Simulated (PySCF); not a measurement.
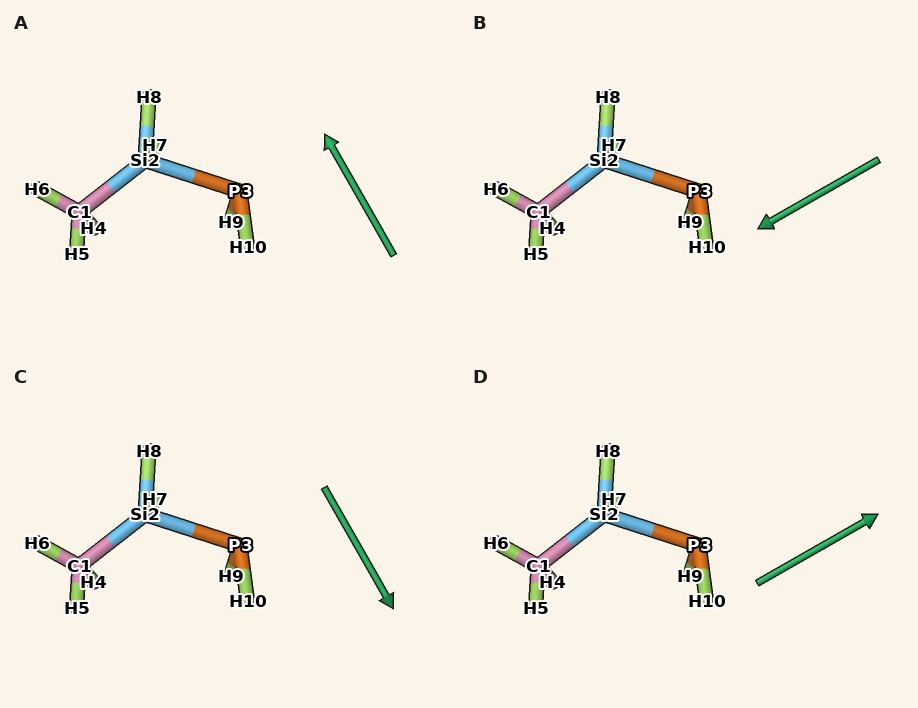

The same molecule four times, each with an arrow. Geometry: a distorted geometry made from a computed GFN2-xTB structure, not a minimum. Method: CAM-B3LYP/def2-SVPD, gas phase (PySCF 2.14.0).

Question: Which arrow points along the dipole moment, from the negative to the positive end?

Answer: B. The dipole moment is 2.09 D; it points from the side of P3 to the side of H5, H6 (the outermost atoms at the two ends).

Timing: the TDDFT CAM-B3LYP/def2-SVPD run behind this (10 atoms in its input) took 5.8 s of wall time on one thread (processor not recorded).
